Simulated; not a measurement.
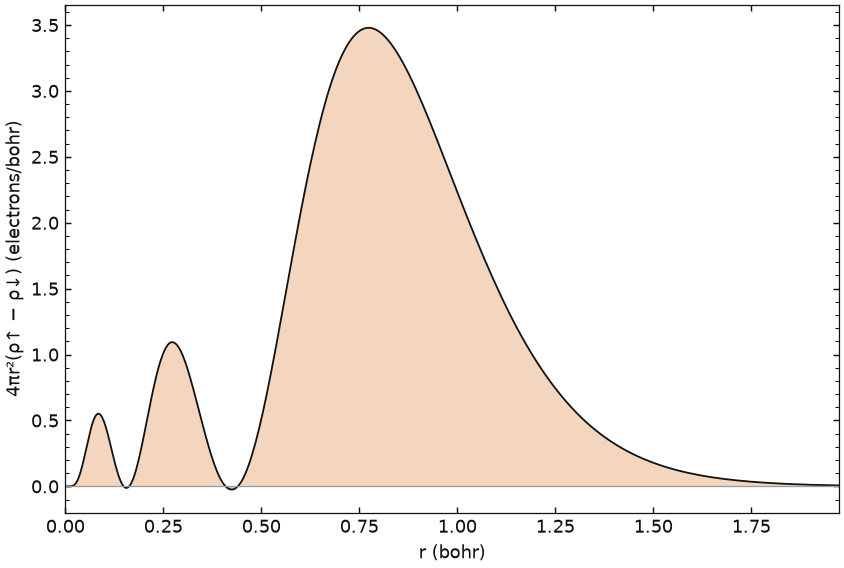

System: the uranium ion U¹⁶⁺, configuration [Xe] 4f14 5d8 (high spin). Level of theory: scalar-relativistic Kohn-Sham, PBE, spin-polarised, spherical densities, point nucleus. Computed with the in-house radial solver.

The plot shows the radial spin density.

> Describe it and give its main numbers.

The curve integrates to 2 unpaired electrons, held by 5d (+2). Its largest value, 3.48 electrons/bohr, lies near r = 0.78 bohr. Regions of the opposite sign are negligible.

Cost: the run behind this took 0.29 s (wall time) on one thread of Arm Neoverse V2. The host was shared with other jobs.
